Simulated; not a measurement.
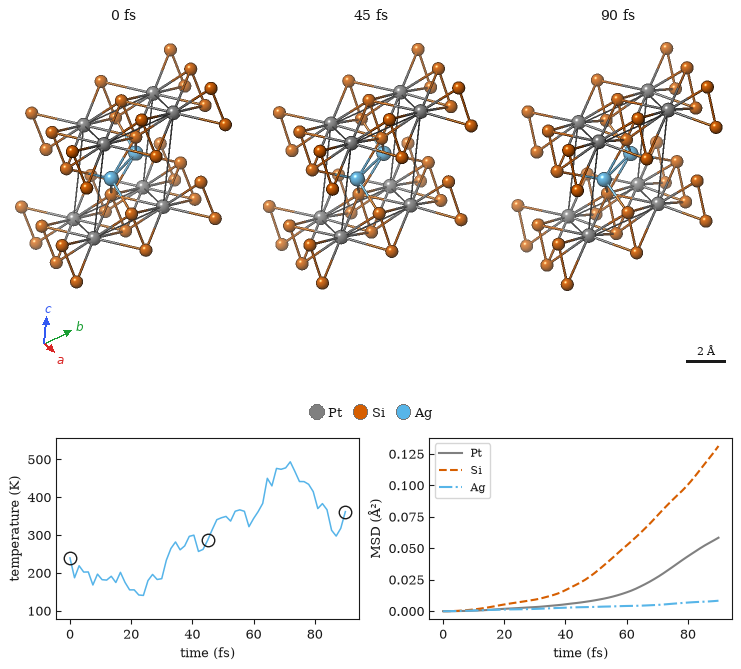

First-principles dynamics of a 5-atom cell of Si2Ag2Pt, 90 fs long. Frames and the history of the run. Style: ball-and-stick. Shown: the simulation cell, slightly off an axis. Bonds to atoms that aren't drawn are left out.

Method: DFT, PAW plane waves, PBE. Settings: plane-wave cutoff 420 eV; k-point mesh 4 × 4 × 3; Gaussian smearing 0.1 eV; Langevin thermostat (NVT); set temperature 300 K; time step 1.5 fs.

> Describe the run.

The mean temperature in the second half is 384 K (standard deviation 59 K). The potential energy still changes at the end, so equilibrium isn't shown. The potential energy in the second half lies on average 18.9 meV per atom below the first frame. Root-mean-square distances from the starting positions over the second half, with the common drift of all atoms taken out: Si 0.27 Å, Pt 0.17 Å, Ag 0.07 Å. The run lasts only 90 fs, too short to tell vibration from diffusion.

Limits of the set-up: the k-point mesh may be coarse for a cell with partly filled bands.

Cost: the run behind this (5 atoms in its input) took 1.9 min of wall time on 2 threads of Arm Neoverse V2. The command was `dft run input.yaml --threads 2 --pin off --max-ram 2560MiB --backend cpu --events-out ev --progress --plain --runs-dir out`. The host was shared, so the time is rough. The program was a development build.
